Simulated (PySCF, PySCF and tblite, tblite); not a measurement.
# C₅H₆O₂: a path driven as rotation about a bond, and NMR exchange, part 2 of 2

PySCF and tblite. Atoms count from 0. The steps go on from the part before.

## 7. Shieldings, saddle of leg 1: PBE0/pcSseg-1 in chloroform

What the job is given:

```
{"job": {"kind": "nmr", "xc": "PBE0", "basis": "pcSseg-1", "solvent": "chloroform", "pop": false}, "charge": 0, "multiplicity": 1}
C      2.509732    -0.060822     0.023557
C      1.329319    -0.510500    -0.382984
C      0.059191     0.060822     0.051214
O      0.168467     1.086084     0.936641
C     -1.116331    -0.403540    -0.396505
C     -2.444065     0.096317     0.026782
O     -3.097351     0.933336    -0.531748
H      2.581015     0.767373     0.707172
H      3.430888    -0.503750    -0.312197
H      1.248315    -1.339786    -1.070408
H     -0.696777     1.470271     1.118386
H     -1.142818    -1.202026    -1.121188
H     -2.829586    -0.393779     0.951277
```

What it wrote:

```text
coarse grid: 11328 points
cycle   1  E = -343.8890001755  dE =  1.161e+00  |g| = 8.965e-01  |ddm| = 3.336e+00
cycle   2  E = -343.5562827110  dE =  3.327e-01  |g| = 1.605e+00  |ddm| = 1.949e+00
cycle   3  E = -344.0345778239  dE = -4.783e-01  |g| = 1.936e-01  |ddm| = 1.413e+00
cycle   4  E = -344.0421432258  dE = -7.565e-03  |g| = 6.748e-02  |ddm| = 1.788e-01
cycle   5  E = -344.0429792339  dE = -8.360e-04  |g| = 2.065e-02  |ddm| = 5.303e-02
cycle   6  E = -344.0430773010  dE = -9.807e-05  |g| = 4.588e-03  |ddm| = 1.824e-02
cycle   7  E = -344.0430816072  dE = -4.306e-06  |g| = 1.868e-03  |ddm| = 4.342e-03
final grid: 110688 points
cycle   8  E = -344.1048434798  dE = -1.331e-05  |g| = 1.241e-02  |ddm| = 2.681e-02
cycle   9  E = -344.1047801536  dE =  6.333e-05  |g| = 2.236e-02  |ddm| = 2.300e-02
cycle  10  E = -344.1048723309  dE = -9.218e-05  |g| = 2.048e-03  |ddm| = 1.542e-02
cycle  11  E = -344.1048732724  dE = -9.415e-07  |g| = 3.260e-04  |ddm| = 1.571e-03
cycle  12  E = -344.1048732929  dE = -2.046e-08  |g| = 1.144e-04  |ddm| = 2.989e-04
cycle  13  E = -344.1048732958  dE = -2.949e-09  |g| = 3.491e-05  |ddm| = 9.645e-05
cycle  14  E = -344.1048732961  dE = -2.566e-10  |g| = 8.298e-06  |ddm| = 3.382e-05
converged SCF energy = -344.1048732961

GIAO shielding tensors (ppm)
atom      isotropic    diamagn.    paramagn.     s11        s22        s33       span
  0 C       60.404     253.188    -192.784    -55.265     58.434    178.044    233.310
  1 C       47.772     255.230    -207.458    -66.752     64.307    145.761    212.512
  2 C       28.580     250.821    -222.241    -67.736     35.737    117.740    185.476
  3 O      219.865     393.060    -173.196    149.701    223.443    286.450    136.749
  4 C       74.383     261.746    -187.362      1.776     99.267    122.107    120.331
  5 C      -24.159     247.838    -271.997   -106.697    -63.125     97.346    204.043
  6 O     -416.805     397.801    -814.606  -1153.507   -466.964    370.055   1523.562
  7 H       25.422      30.957      -5.535     22.221     24.096     29.947      7.726
  8 H       25.818      28.073      -2.254     23.368     25.314     28.773      5.404
  9 H       25.323      31.665      -6.341     23.599     23.838     28.533      4.934
 10 H       26.723      33.277      -6.555     19.339     25.361     35.469     16.130
 11 H       26.428      33.003      -6.575     24.984     25.910     28.389      3.405
 12 H       20.763      27.052      -6.289     18.590     19.465     24.234      5.643
```

It took 17 s on 1 thread of Intel Xeon Platinum 8488C, shared host; peak memory 0.83 GiB.

In short: HOMO -6.80 eV, LUMO -1.24 eV; dipole 2.44 D.

Orbitals, density, ELF and potential are computed afterwards from the orbital file.

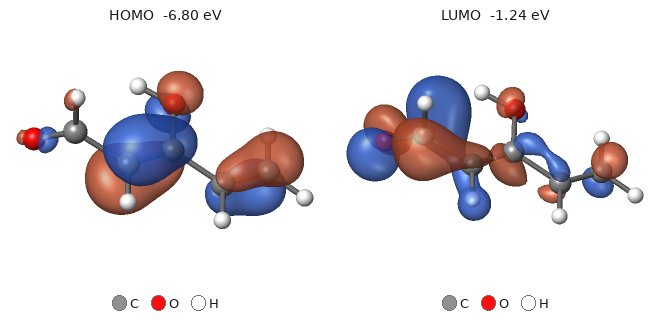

Frontier orbitals at PBE0/pcSseg-1; each surface holds 70 % of the orbital's density, blue and red mark the sign.

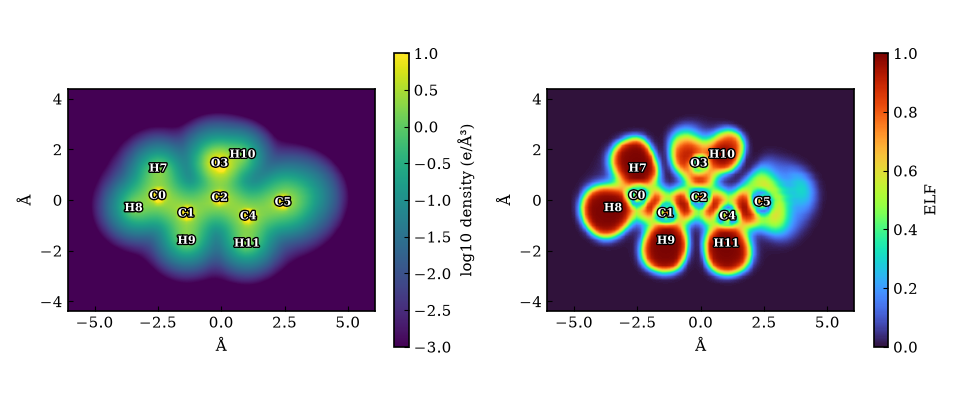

Density (left) and ELF (right) in a plane through or near 11 of the atoms.

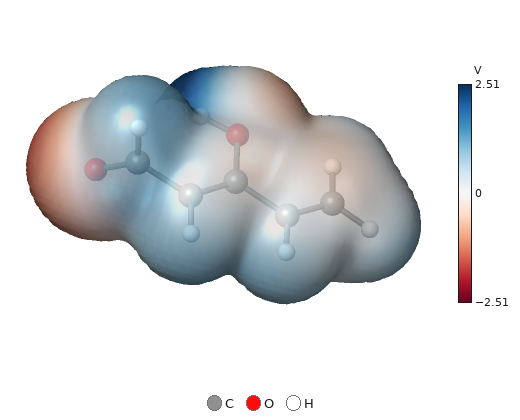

The potential that a unit positive charge feels on the 0.002 e/bohr³ surface, from -1.63 V near O6 to 2.51 V near H10.

## 8. Shieldings, end: PBE0/pcSseg-1 in chloroform

What the job is given:

```
{"job": {"kind": "nmr", "xc": "PBE0", "basis": "pcSseg-1", "solvent": "chloroform", "pop": false}, "charge": 0, "multiplicity": 1}
C      2.501705    -0.128600     0.082347
C      1.313428    -0.457806    -0.414324
C      0.055872     0.065609     0.102072
O      0.181992     0.913845     1.135064
C     -1.128846    -0.304907    -0.451887
C     -2.430460     0.146114    -0.034029
O     -3.480209    -0.192916    -0.530181
H      2.588519     0.555678     0.909069
H      3.414113    -0.531052    -0.321198
H      1.221451    -1.143226    -1.243562
H     -0.682788     1.226107     1.433596
H     -1.118027    -0.997016    -1.279318
H     -2.439090     0.867817     0.817721
```

What it wrote:

```text
coarse grid: 11328 points
cycle   1  E = -343.9041942923  dE =  1.180e+00  |g| = 9.076e-01  |ddm| = 3.349e+00
cycle   2  E = -343.5204184788  dE =  3.838e-01  |g| = 1.661e+00  |ddm| = 2.939e+00
cycle   3  E = -344.0535079524  dE = -5.331e-01  |g| = 2.111e-01  |ddm| = 2.278e+00
cycle   4  E = -344.0620131352  dE = -8.505e-03  |g| = 7.686e-02  |ddm| = 2.351e-01
cycle   5  E = -344.0629270961  dE = -9.140e-04  |g| = 2.400e-02  |ddm| = 6.797e-02
cycle   6  E = -344.0630433015  dE = -1.162e-04  |g| = 6.027e-03  |ddm| = 2.213e-02
cycle   7  E = -344.0630499153  dE = -6.614e-06  |g| = 2.334e-03  |ddm| = 6.155e-03
final grid: 110688 points
cycle   8  E = -344.1242153571  dE = -4.960e-06  |g| = 1.408e-02  |ddm| = 2.896e-02
cycle   9  E = -344.1241229304  dE =  9.243e-05  |g| = 2.631e-02  |ddm| = 3.430e-02
cycle  10  E = -344.1242527950  dE = -1.299e-04  |g| = 1.785e-03  |ddm| = 2.420e-02
cycle  11  E = -344.1242534387  dE = -6.437e-07  |g| = 3.686e-04  |ddm| = 1.607e-03
cycle  12  E = -344.1242534601  dE = -2.141e-08  |g| = 1.228e-04  |ddm| = 3.639e-04
cycle  13  E = -344.1242534633  dE = -3.183e-09  |g| = 3.504e-05  |ddm| = 1.239e-04
cycle  14  E = -344.1242534636  dE = -3.027e-10  |g| = 8.893e-06  |ddm| = 4.134e-05
converged SCF energy = -344.1242534636

GIAO shielding tensors (ppm)
atom      isotropic    diamagn.    paramagn.     s11        s22        s33       span
  0 C       52.062     252.986    -200.923    -66.297     43.528    178.955    245.252
  1 C       46.426     255.359    -208.933    -66.228     62.529    142.976    209.203
  2 C       12.407     251.794    -239.387    -91.407     14.921    113.708    205.115
  3 O      210.615     392.908    -182.293     99.891    215.112    316.842    216.951
  4 C       74.803     256.968    -182.165      6.852     84.298    133.259    126.406
  5 C       -1.027     248.761    -249.789    -93.793    -15.881    106.591    200.384
  6 O     -268.942     396.158    -665.100   -856.181   -340.011    389.367   1245.548
  7 H       24.905      30.593      -5.688     21.576     23.825     29.313      7.737
  8 H       25.429      27.800      -2.370     22.931     24.989     28.369      5.438
  9 H       25.134      31.659      -6.525     23.315     23.555     28.534      5.219
 10 H       24.028      32.539      -8.511     16.534     22.146     33.403     16.869
 11 H       26.381      33.444      -7.063     24.448     25.067     29.628      5.180
 12 H       21.389      29.367      -7.978     18.471     21.547     24.148      5.678
```

It took 13 s on 1 thread of Intel Xeon Platinum 8488C, shared host; peak memory 0.77 GiB.

This run: HOMO -7.09 eV, LUMO -2.06 eV; dipole 4.50 D.

## 9. Kinetics and line shapes

What the job is given:

```
{"job": {"smiles": "C=CC(O)=CC=O", "charge": 0, "mult": 1, "motion": "rotation", "what": "diene or enone", "atoms": [4, 5], "drives": [{"terms": [["t", [2, 4, 5, 6], 0.25], ["t", [2, 4, 5, 12], 0.25], ["t", [11, 4, 5, 6], 0.25], ["t", [11, 4, 5, 12], 0.25]], "by": 180, "n": 12}], "study": "path", "level": {"kind": "nmr", "xc": "PBE0", "basis": "pcSseg-1", "solvent": "chloroform"}, "fields": [80, 270, 500], "first": 1, "seed": 108, "kind": "path"}, "charge": 0, "multiplicity": 1}
C      2.503260     0.012029    -0.011013
C      1.332012    -0.543174    -0.305513
C      0.056895     0.065832     0.051709
O      0.103432     1.220516     0.692278
C     -1.135241    -0.537172    -0.265453
C     -2.373368     0.073288     0.092561
O     -2.476254     1.143717     0.688612
H      2.550031     0.951829     0.513046
H      3.436782    -0.449863    -0.281086
H      1.267401    -1.485128    -0.830205
H     -0.840848     1.503138     0.863566
H     -1.146163    -1.477477    -0.787852
H     -3.282328    -0.477050    -0.199457
```

What it wrote:

```text
stationary points (kcal/mol above the start)
  n  kind          group   xTB      DFT    lowest mode
  0  minimum      Cs       0.00     0.00      80.2
  1  saddle       C1      16.66    21.30    -247.4
  2  minimum      Cs       8.05     9.16      74.3

GFN2-xTB energies: T/K, barrier G, reaction G (kcal/mol), k forward, k back (1/s)
 150.00    15.62     7.66   1.08e-10       15.5
 200.00    15.59     7.57   7.66e-05   1.44e+04
 250.00    15.56     7.47      0.261   8.93e+05
 298.15    15.53     7.37       51.8    1.3e+07
 350.00    15.49     7.24    3.1e+03   1.04e+08
 400.00    15.46     7.12   5.98e+04   4.64e+08
 500.00    15.40     6.86   3.87e+06   3.83e+09

PBE0/pcSseg-1 + D3(BJ), IEF-PCM chloroform energies: T/K, barrier G, reaction G (kcal/mol), k forward, k back (1/s)
 150.00    20.26     8.76   1.91e-17    0.00011
 200.00    20.23     8.67   6.59e-10       1.99
 250.00    20.19     8.58   2.32e-05        729
 298.15    20.16     8.47     0.0207   3.35e+04
 350.00    20.13     8.35       3.96   6.45e+05
 400.00    20.09     8.22        175   5.45e+06
 500.00    20.04     7.96   3.64e+04   1.09e+08
```

Barriers by level (kcal/mol; entropies in cal/(mol K)). Zero-point and thermal terms come from xTB in every row. ΔG‡ leaves symmetry out; the rate counts equivalent paths (a factor of 2); effective ΔG‡, where given, is the barrier that would give that rate by Eyring's equation alone:

| level | ΔE‡ | with zero-point | ΔH‡ | ΔS‡ | ΔG‡ (298 K) | ΔE of reaction | k at 298 K (1/s) | effective ΔG‡ |
| --- | --- | --- | --- | --- | --- | --- | --- | --- |
| GFN2-xTB | 16.66 | 15.70 | 15.77 | 0.8 | 15.53 | 8.05 | 52 | 15.11 |
| PBE0/pcSseg-1 + D3(BJ), IEF-PCM chloroform | 21.30 | 20.33 | 20.40 | 0.8 | 20.16 | 9.16 | 0.021 | 19.75 |

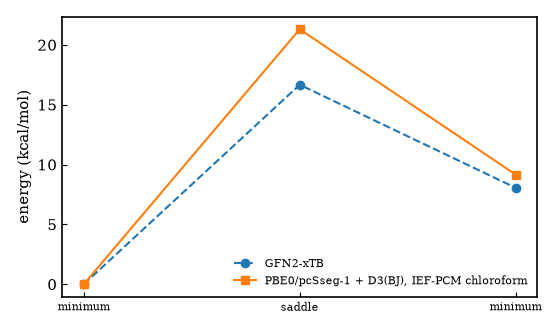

The xTB stationary points, at both levels.

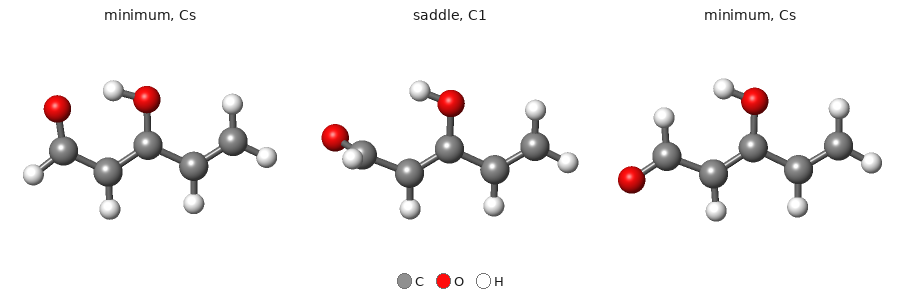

The stationary points in order.

Sites that the driver pairs across this motion, and where their lines would merge (no couplings; faster rotations or exchange between molecules can average them sooner):

| nucleus | sites: shielding (ppm) | proton frequency (MHz) | spread (Hz) | coalescence (K) | lines at 298 K |
| --- | --- | --- | --- | --- | --- |
| $^{17}$O | O6: -165.7; O6 (end): -268.9 | 500 | 7003 | not given | – |
| $^{1}$H | H10: 17.37; H10 (end): 24.03 | 500 | 3329 | not given | – |
| $^{17}$O | O3: 174.8; O3 (end): 210.6 | 500 | 2429 | not given | – |
| $^{13}$C | C5: -13.2; C5 (end): -1.0 | 500 | 1533 | not given | – |
| $^{13}$C | C2: 6.8; C2 (end): 12.4 | 500 | 699 | not given | – |
| $^{13}$C | C4: 79.9; C4 (end): 74.8 | 500 | 642 | not given | – |
| $^{13}$C | C0: 48.5; C0 (end): 52.1 | 500 | 453 | not given | – |
| $^{1}$H | H12: 22.14; H12 (end): 21.39 | 500 | 375 | not given | – |

A dash: the driver gave no coalescence for this row (it judged the minor form too scarce).

Rows that set an atom against itself at the end compare its shielding in the two forms.

Lines of quadrupolar nuclei are broad, so their coalescence could hardly be seen.

## 10. Results

This closing draws on all 2 parts.

| quantity | value |
| --- | --- |
| barrier (PBE0/pcSseg-1 + D3(BJ), IEF-PCM chloroform) | ΔE‡ 21.3, ΔG‡(298 K) 20.2 kcal/mol |
| barrier (GFN2-xTB) | ΔE‡ 16.7 kcal/mol |
| rate at 298 K | 0.021 s⁻¹ |
| end of the path | 9.2 kcal/mol from the start |

What this shows: DFT puts the top 21.3 kcal/mol above the start (xTB: 16.7); the rate from the DFT barrier is 0.021 s⁻¹ at 298 K. An error of 1.4 kcal/mol changes that rate tenfold.
